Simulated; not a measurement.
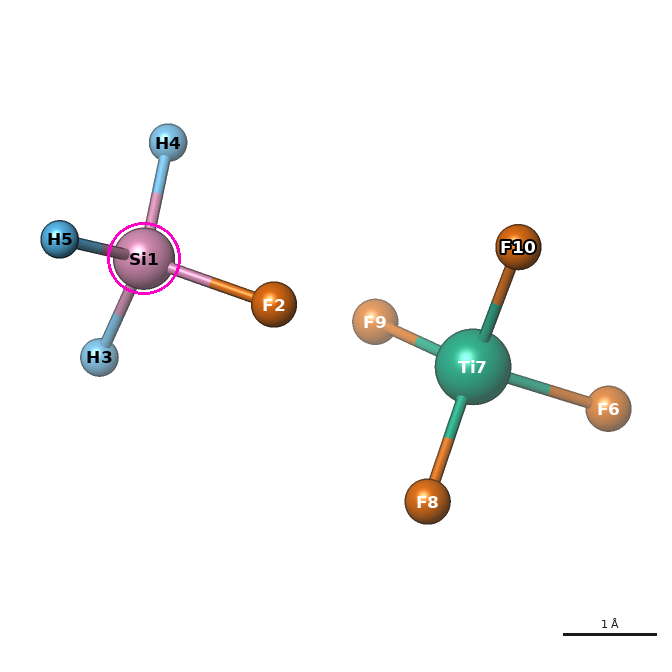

Orthographic view. Depth is shown by fading: the farther an atom, the more it takes the colour of the background. Charge 0, singlet. The geometry was computed by an optimisation with PBE0-D4/def2-TZVP.

Q: Name the neighbours of the circled atom.

A: The circled atom is Si1; it is bonded to F2, H3, H4, H5.

Q: Which atom is nearest the viewer?

A: H5, 1.4 Å in front of the mean position.

Q: Which atom is farthest from the viewer?

A: F9, 1.5 Å behind the mean position.

Q: Of Si1 and H3, which is nearer the viewer?

A: Si1; the bond to H3 points away from the viewer, so it looks shorter than its 1.48 Å.

Time and hardware: the PBE0-D4/def2-TZVP relaxation behind this needed 15 s on one NVIDIA H100 GPU, with 2 threads of AMD EPYC 7R13. Shared host and GPU; development build.
